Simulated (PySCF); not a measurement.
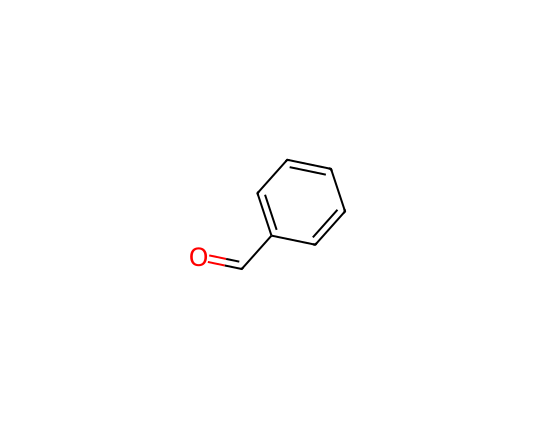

The drawing above gives the connectivity. The geometry was computed by an optimisation with PBE0-D3(BJ)/def2-SVP. No frequency run is at hand to confirm it as a minimum.

Describe the 3D structure.

The molecule is C7H6O. Its SMILES string is `O=Cc1ccccc1`. Independent rings (smallest set): 1 of 6 members, 1 of them aromatic. Among its groups: aldehyde. This geometry has Cs symmetry. All atoms lie on one plane. Coordination: 7 C trigonal planar.

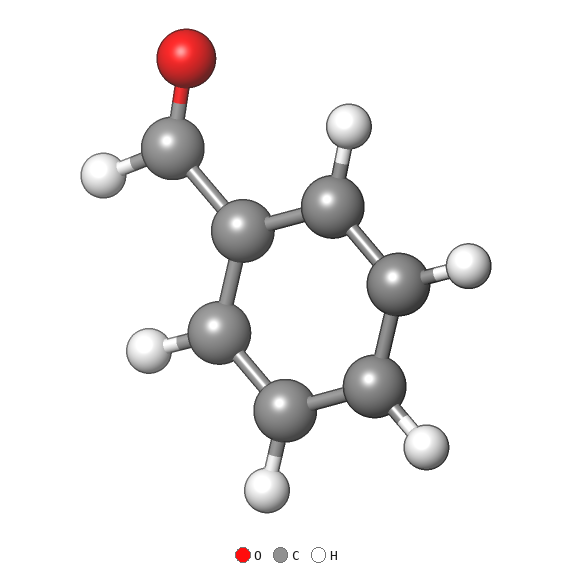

Timing: the PBE0-D3(BJ)/def2-SVP geometry optimisation behind this (14 atoms in its input) took 31 s of wall time on one thread (processor not recorded).
